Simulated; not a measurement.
SiH$_{2}$Cl$_{2}$: several calculations on one system

Part 1: Relaxation

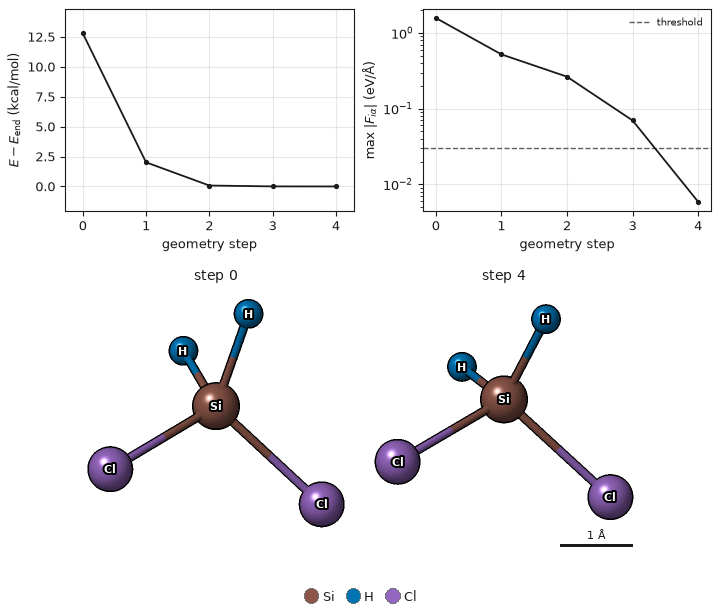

First and last geometry of a relaxation of SiH2Cl2, with the history of the run. The picture is a ball-and-stick view, seen at a tilt.

The run was meant to prepare an end point of a later path (reaction) calculation, from a guessed geometry; whether the relaxed structure still is that end point isn't judged here.

Theory: RKS PBE/def2-SVP.

Input
```yaml
crystal:
  periodic: [false, false, false]
  atoms:
    - { symbol: Si, position_ang: [0.147933, 0.0, 0.104691] }
    - { symbol: H, position_ang: [0.482705, 0.0, 1.519744] }
    - { symbol: H, position_ang: [1.593664, 0.0, -0.051078] }
    - { symbol: Cl, position_ang: [-0.824301, 1.689384, -0.582829] }
    - { symbol: Cl, position_ang: [-0.824301, -1.689384, -0.582829] }
basis:
  gaussian: { orbitals: def2-SVP }
hamiltonian:
  xc: pbe
relax:
  f_tol: 0.03
  max_steps: 50
output:
  orbitals: {}
```

Run as
```bash
dft run input.yaml --threads 1 --pin off --max-ram 2048MiB --backend cpu --events-out ev --progress --plain --runs-dir out
```

What do the curves and the structures tell?

Answer. It converged. The largest moves after the best rigid fit, 0.32 Å, are those of H2 and H3. Largest moves by element: H 0.32 Å, Cl 0.11 Å, Si 0.10 Å. Some distances before and after: Si1–H2 1.454 → 1.495 Å, Si1–Cl4 2.067 → 2.071 Å. Bond angles that change, for instance: H2–Si1–H3 82.8° → 112.3°, H2–Si1–Cl4 115.6° → 108.5°. After 4 geometry steps the energy has fallen by 12.8 kcal/mol. The largest force component goes from 1.6 to 0.0059 eV/Å.

Part 2: Relaxation

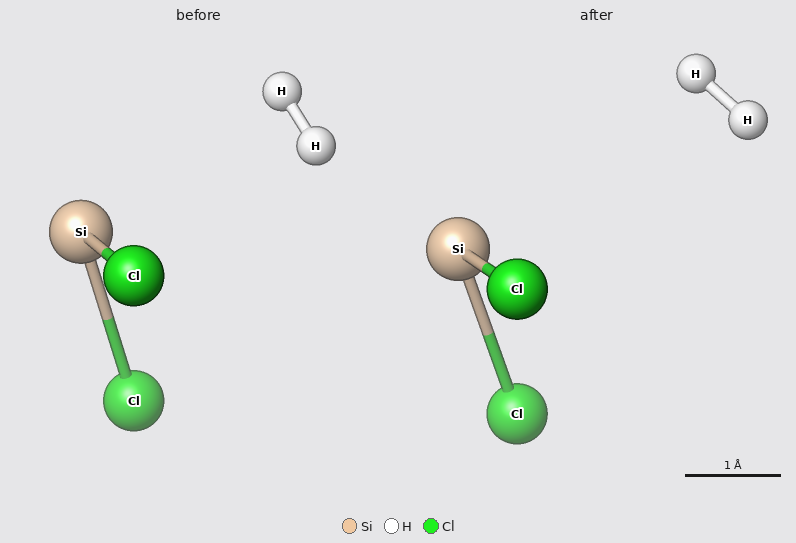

The structure of SiH2Cl2 before (left) and after (right) a relaxation, at one scale.

A ball-and-stick model, seen from a free direction.

The run was meant to prepare an end point of a later path (reaction) calculation, from a guessed geometry; whether the relaxed structure still is that end point isn't judged here.

Method: RKS PBE/def2-SVP. Set-up: no spin polarisation; force threshold 0.03 eV/Å; at most 50 steps.

**What changed between the two?**

The energy falls by 8.50 kJ/mol in 4 geometry steps. The largest force component goes from 1.6 to 0.0089 eV/Å. The atom that moves furthest after the best rigid fit is an H atom (0.46 Å). Largest moves by element: H 0.46 Å, Si 0.30 Å, Cl 0.22 Å. Some distances before and after: H–H 0.722 → 0.769 Å, Cl–Si 2.124 → 2.112 Å.

Limits of the set-up: the start holds two separate molecules, 2.7 Å apart at their closest, whose relative position is a soft coordinate and is computed without a dispersion correction.

Part 3: Path

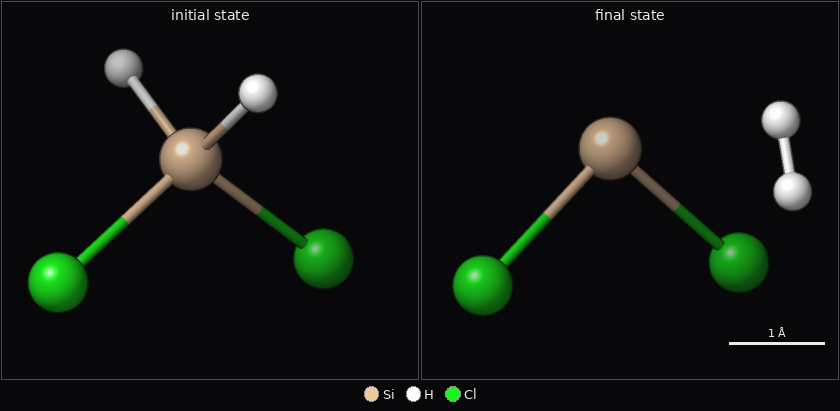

The two relaxed end points of a path for SiH2Cl2. Style: ball-and-stick. Shown at a tilt.

Theory: RKS PBE/def2-SVP.

Set-up: 7 movable images; climbing image; force threshold 0.05 eV/Å; iteration limit 60.

Start:
```xyz
5

Si    0.2293    0.0000    0.1623
H     0.1924    0.0000    1.6570
H     1.6263    0.0000   -0.3705
Cl   -0.7362    1.7004   -0.5205
Cl   -0.7362   -1.7004   -0.5205
```

End:
```xyz
5

Si   -0.1353    0.0012   -1.2749
H     1.3911    0.0069    1.7528
H     1.9225   -0.0052    1.1974
Cl   -1.3027    1.6386   -0.6294
Cl   -1.3000   -1.6415   -0.6382
```

**Predict the minimum-energy path and its barrier.**

Forward barrier 66.7 kcal/mol, backward barrier 32.1 kcal/mol, with image 3 at the top; the reaction energy is +34.6 kcal/mol. Breaking: Si1–H2 (1.50 → 1.74 at the top → 3.39 Å), Si1–H3 (1.50 → 1.52 at the top → 3.22 Å). Forming: H2–H3 (2.48 → 1.22 at the top → 0.77 Å). The band is converged. At the top, the vibrational analysis gives one imaginary mode (1282i cm⁻¹), as a transition state must have.

Energies of the converged images:

| image | path (Å) | E (kcal/mol) |
| --- | --- | --- |
| 0 | 0.00 | 0.0 |
| 1 | 0.42 | 9.9 |
| 2 | 0.85 | 41.5 |
| 3 | 1.27 | 66.7 |
| 4 | 1.67 | 47.7 |
| 5 | 2.06 | 37.7 |
| 6 | 2.45 | 35.5 |
| 7 | 2.85 | 34.7 |
| 8 | 3.24 | 34.6 |

The geometry at the top of the path:

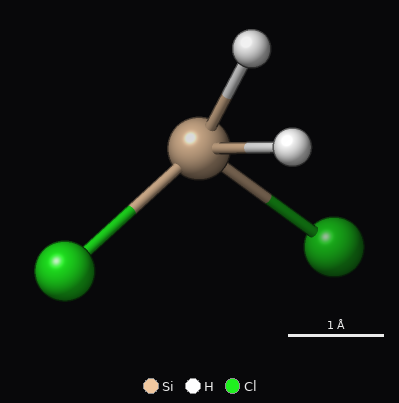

Wall times: PBE/def2-SVP relaxation (2 runs, 5 atoms), 7.4 to 7.9 s each; PBE/def2-SVP vibrational analysis, 25 s; PBE/def2-SVP path search (5 atoms), 1.7 min. They ran on one thread of Arm Neoverse V1. This isn't a like-for-like benchmark. The hosts were shared with other jobs. The program was a development build.
